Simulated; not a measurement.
# Which axis? Three views of GaI₃

GaI₃, trigonal, space group R3m (No. 160); a = 8.352 Å and c = 11.979 Å. Cell and atoms were relaxed with PBEsol.

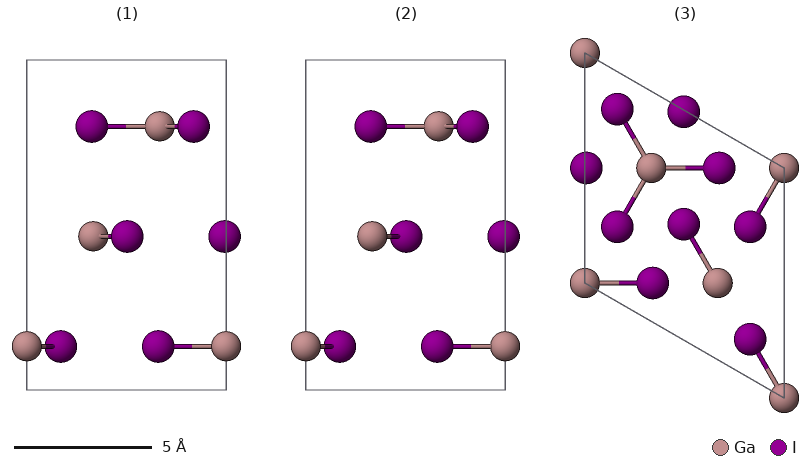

**Which panel looks down c?** Panel (3). Down c the outline of a hexagonal cell is a rhombus with angles of 60° and 120°, 8.35 Å on a side. The other two show rectangles of 7.23 by 11.98 Å, since a and b make an angle of 120° and so one of them is seen foreshortened.

Atoms that lie behind one another merge in such a view: the 15 balls drawn show at 10 places down a, 10 places down b and 15 places down c.

The structure was constructed for the calculation and doesn't come from an experiment.

Run time: 99 s on 4 threads of Arm Neoverse V2, shared host (cell relaxation, PBEsol, GaI3, 4 atoms, k-mesh 6×6×6, cutoff 420 eV).
